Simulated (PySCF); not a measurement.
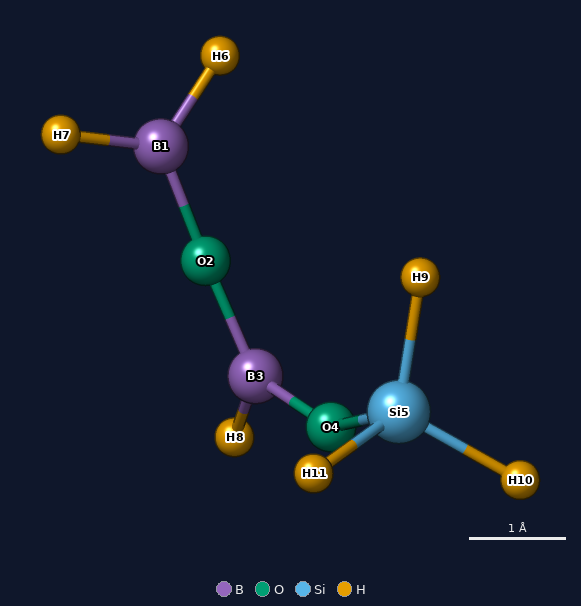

*The structure as given in the input (ball-and-stick view, seen at a tilt; atoms are numbered from 1 in the order of the input).*

# Run report: B₂SiH₆O₂, NMR shielding calculation

System: B₂SiH₆O₂, SMILES BOBO[SiH3].
Method: GIAO wB97X-D/pcSseg-1 NMR shielding, non-relativistic, IEF-PCM cyclohexane (PySCF 2.14.0).

The geometry comes from this level: GFN2-xTB. It belongs to a series of runs on one base structure; here: solvent cyclohexane; wB97X-D/pcSseg-1. Figures and captions count atoms from 1; the log counts them from 0 in places.

Input file:
```
{"job": {"kind": "nmr", "xc": "wB97X-D", "basis": "pcSseg-1", "solvent": "cyclohexane", "pop": true}, "charge": 0, "multiplicity": 1}
B      2.271469     0.368575     0.184970
O      1.308831    -0.281867    -0.399401
B      0.257686    -0.872512    -0.925293
O     -0.988531    -0.589490    -0.519557
Si    -1.955355     0.272151     0.446261
H      2.768154    -0.076169     1.159540
H      2.652143     1.385861    -0.279096
H      0.401805    -1.680134    -1.774343
H     -1.278455     0.711530     1.670358
H     -3.036401    -0.664947     0.743709
H     -2.395922     1.429672    -0.333112
```

The first line tells a small driver script what to run in PySCF; the rest is the geometry in Å.

Run as:
```bash
OMP_NUM_THREADS=1 python <driver script> task.json out
```

The program's output:
```
coarse grid: 9688 points
cycle   1  E = -493.1063060513  dE =  6.648e-01  |g| = 8.873e-01  |ddm| = 2.726e+00
cycle   2  E = -493.0711701636  dE =  3.514e-02  |g| = 1.034e+00  |ddm| = 1.050e+00
cycle   3  E = -493.2467896382  dE = -1.756e-01  |g| = 3.825e-02  |ddm| = 5.841e-01
cycle   4  E = -493.2472933439  dE = -5.037e-04  |g| = 1.615e-02  |ddm| = 6.887e-02
cycle   5  E = -493.2473400916  dE = -4.675e-05  |g| = 6.867e-03  |ddm| = 1.749e-02
cycle   6  E = -493.2473481663  dE = -8.075e-06  |g| = 1.734e-03  |ddm| = 5.960e-03
final grid: 88992 points
cycle   7  E = -493.2941340637  dE = -9.548e-05  |g| = 3.073e-03  |ddm| = 2.697e-02
cycle   8  E = -493.2941356488  dE = -1.585e-06  |g| = 1.955e-03  |ddm| = 4.991e-03
cycle   9  E = -493.2941361874  dE = -5.386e-07  |g| = 8.986e-04  |ddm| = 1.489e-03
cycle  10  E = -493.2941363360  dE = -1.486e-07  |g| = 1.466e-04  |ddm| = 7.574e-04
cycle  11  E = -493.2941363434  dE = -7.422e-09  |g| = 3.301e-05  |ddm| = 2.969e-04
cycle  12  E = -493.2941363438  dE = -3.724e-10  |g| = 2.042e-05  |ddm| = 7.333e-05
```

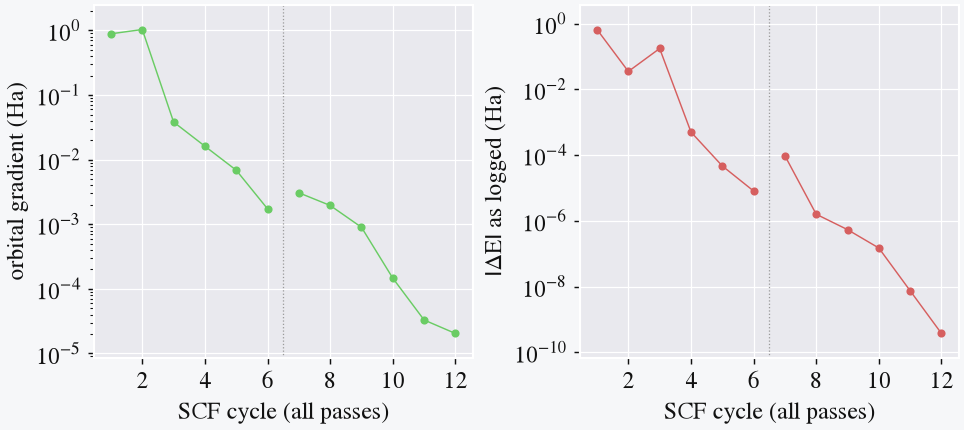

*Convergence of the self-consistent field: orbital gradient and size of the energy change against the SCF cycle. The dotted line marks the change from a coarse to the final integration grid.*

The first 6 cycles use a coarse grid, the final grid takes over at cycle 7, and the field converges after 12 cycles in all.

```
converged SCF energy = -493.2941363438

GIAO shielding tensors (ppm)
atom      isotropic    diamagn.    paramagn.     s11        s22        s33       span
  0 B       61.348     195.333    -133.985     13.036     59.206    111.802     98.766
  1 O       68.414     390.870    -322.456    -26.976     47.280    184.938    211.914
  2 B       82.944     197.371    -114.427     68.472     79.477    100.884     32.413
  3 O      238.329     396.937    -158.607    166.525    209.909    338.553    172.028
  4 Si     397.190     879.170    -481.981    362.288    370.893    458.388     96.099
  5 H       26.598      30.660      -4.062     26.003     26.513     27.277      1.273
  6 H       26.587      30.665      -4.078     25.994     26.500     27.266      1.272
  7 H       27.473      29.390      -1.917     24.518     26.750     31.151      6.633
  8 H       26.696      30.354      -3.658     23.458     25.801     30.829      7.371
  9 H       26.799      28.731      -1.933     23.393     25.353     31.650      8.256
 10 H       26.818      29.371      -2.552     23.700     25.155     31.601      7.901
```

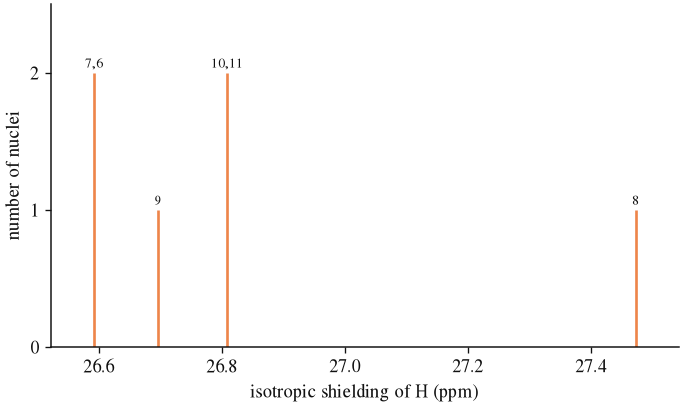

*Isotropic shieldings of the hydrogen nuclei in this fixed geometry, labelled by atom number; shielding grows to the right, so chemical shift grows to the left.*

The least shielded is H7 (26.6 ppm), the most shielded H8 (27.5 ppm).

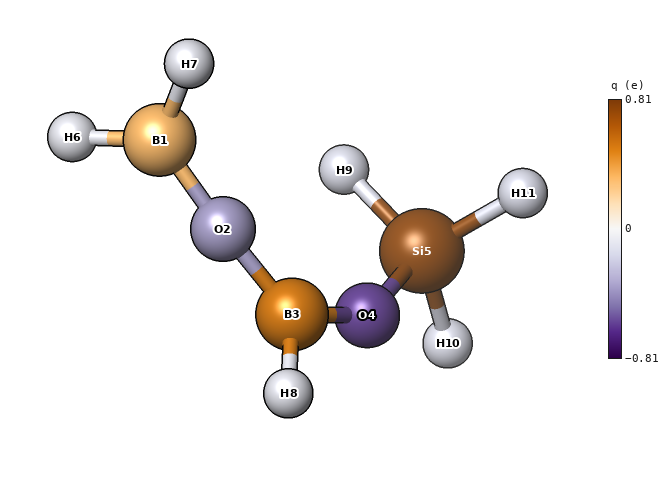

*Mulliken charges, as the colour of each atom (ball-and-stick view, seen at a tilt; atoms are numbered from 1 in the order of the input; Mulliken charges depend strongly on the basis).*

By element: B +0.31 to +0.52, O −0.60 to −0.35, Si +0.77 and H −0.14 to −0.08 e.

Results in brief:

```json
{"quantity": "outcome", "value": "converged"}
{"quantity": "total energy", "value": "−493.294136 hartree"}
{"quantity": "HOMO", "value": "−10.36 eV"}
{"quantity": "LUMO", "value": "1.39 eV"}
{"quantity": "dipole moment", "value": "0.94 D"}
{"quantity": "isotropic shielding, B", "value": "61.3 to 82.9 ppm"}
{"quantity": "isotropic shielding, O", "value": "68.4 to 238.3 ppm"}
{"quantity": "isotropic shielding, Si", "value": "397.2 ppm"}
{"quantity": "isotropic shielding, H", "value": "26.6 to 27.5 ppm"}
{"quantity": "hardware", "value": "1 CPU thread, shared host"}
{"quantity": "wall time", "value": "9.2 s"}
{"quantity": "peak memory", "value": "0.67 GiB"}
```

Settings chosen away from the usual ones: solvent cyclohexane; wB97X-D/pcSseg-1.

Hardware: one thread of Arm Neoverse V2. The machine was shared with other jobs.
